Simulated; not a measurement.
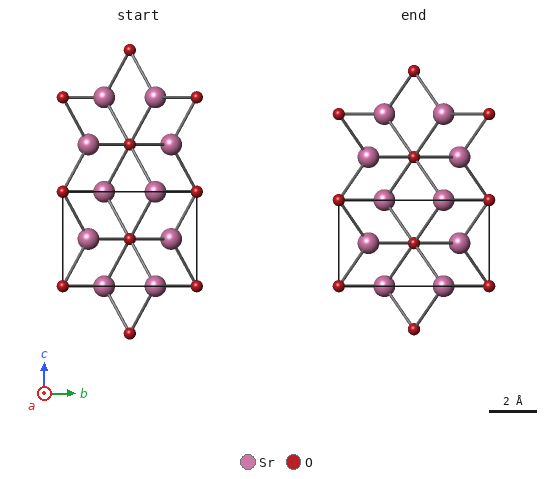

The structure of crystalline Sr₂O (a generated structure, set up in P4_2/mnm) (coarse preliminary run) before (left) and after (right) a relaxation, at one scale.

A ball-and-stick model of the cell of the calculation, repeated 1 × 1 × 2 with one cell outlined, seen along the a axis.

The calculation used DFT PBE, scalar-relativistic, plane waves, PAW.

The input:
```yaml
crystal:
  lattice:
    - [5.8223845, 0.0, 0.0]
    - [0.0, 5.8223845, 0.0]
    - [0.0, 0.0, 4.10537559]
  atoms:
    - { symbol: Sr, position: [0.69133669, 0.69133669, 0.0] }
    - { symbol: Sr, position: [0.80866331, 0.19133669, 0.5] }
    - { symbol: Sr, position: [0.30866331, 0.30866331, 0.0] }
    - { symbol: Sr, position: [0.19133669, 0.80866331, 0.5] }
    - { symbol: O, position: [0.5, 0.5, 0.5] }
    - { symbol: O, position: [0.0, 0.0, 0.0] }
basis:
  ecutwfc: 420
kpoints:
  mp_grid: { grid: [4, 4, 4] }
hamiltonian:
  xc: pbe
scf:
  occupations: { method: gaussian, width: 0.1 }
  lower_state_search: "off"
output:
  forces: true
  stress: true
  eigenvalues: true
relax:
  adjacent_minimum: "off"
  f_tol: 0.04
  max_steps: 70
  cell: { stress_tol: 0.4 }
```

Command:
```bash
dft run input.yaml --threads 1 --pin off --max-ram 2048MiB --backend cpu --events-out ev --progress --plain --runs-dir out
```

Question: Describe what moved and what it gained.

Answer: After 6 accepted moves (8 points after the start) the energy has fallen by 199 meV per atom. Largest force component: 0.6 eV/Å at the start, 0.021 eV/Å at the end. Pressure: 6.18 GPa at the start and 0.10 GPa at the end. At 2 points the geometry stayed and the basis and grid were re-selected for the new cell (energy shift of 14.4 meV per atom at most each time). The largest moves relative to the cell, 0.052 Å, are those of Sr1, Sr2, Sr3 and Sr4. Sr2 goes along [−1 1 0]. O stays in place. The drawn cell changes as follows: a = b 5.822 → 6.534 Å (+12.2 %), c 4.105 → 3.741 Å (−8.9 %); the volume changes by +14.8 %. Some distances before and after: Sr1–Sr3 3.151 → 3.640 Å, Sr1–O6 2.542 → 2.800 Å, Sr1–O5 2.588 → 2.610 Å. Among the angles between lasting bonds that change: Sr2–O6–Sr4 75.0° → 88.4°, O6–Sr4–O6 105.0° → 91.6°, Sr2–O6–Sr2 105.0° → 91.6°. The space group stays P4_2/mnm (No. 136). The run took 57 s on 1 thread of Arm Neoverse V1 (shared host), peak memory 0.39 GiB.

Limits of the set-up: the k-point mesh may be coarse for a cell with partly filled bands.
